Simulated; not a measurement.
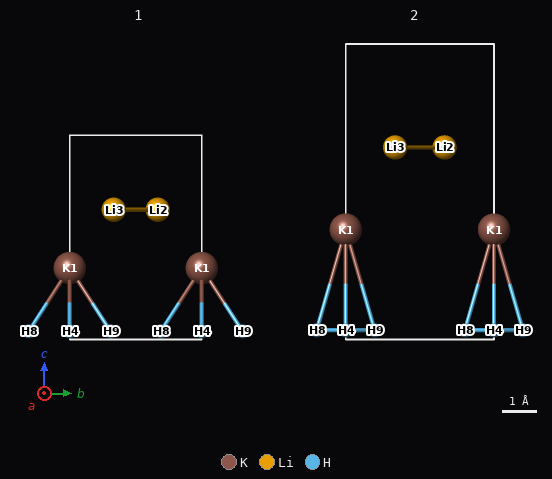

Two geometries of crystalline KLi2H6 (a generated structure, set up in P6mm) (coarse preliminary run), drawn at one scale. One is the start of a relaxation, the other its converged end. The picture is a ball-and-stick view of the cell of the calculation, seen along the a axis.

All numbers below come from an electronic-structure code, DFT PBE, scalar-relativistic, plane waves, PAW. Set-up: plane-wave cutoff 420 eV; k-point mesh 6 × 6 × 4; occupations gaussian; smearing width 0.1 eV; no spin polarisation; cell and atoms relaxed; force threshold 0.04 eV/Å; at most 70 steps.

**Which of the two is the end point?**

Structure 2 is the relaxed one. Over 17 accepted moves (19 points after the start) the energy falls by 3.389 eV per cell of the calculation. Largest force component: 1.1 eV/Å at the start, 0.0064 eV/Å at the end. The pressure goes from 1.02 to −0.01 GPa. At 2 points the geometry stayed and the basis and grid were re-selected for the new cell (energy shift of 0.142 eV per cell of the calculation at most each time). The largest moves relative to the cell, 0.58 Å, are those of H atoms. Largest moves by element: H 0.58 Å, K 0.20 Å, Li 0.13 Å. Cell: a = b 4.548 → 5.108 Å (+12.3 %), c 6.100 → 8.818 Å (+44.5 %). Volume +82.3 %. Near-neighbour distances that change, for instance: H–K 2.353 → 3.168 Å, K–Li 3.151 → 3.834 Å, H–H 1.405 → 0.999 Å, Li–Li 2.626 → 2.949 Å. The space group stays P6mm (No. 183).

The PBE cell relaxation behind this (9 atoms in its input) took 2.5 min of wall time on one thread of Intel Xeon at 2.7 GHz, with a peak memory of 0.44 GiB. The command was `dft run input.yaml --threads 1 --pin off --max-ram 2560MiB --backend cpu --events-out ev --progress --plain --runs-dir out`. The host was shared, so the time is rough. The program was a development build.
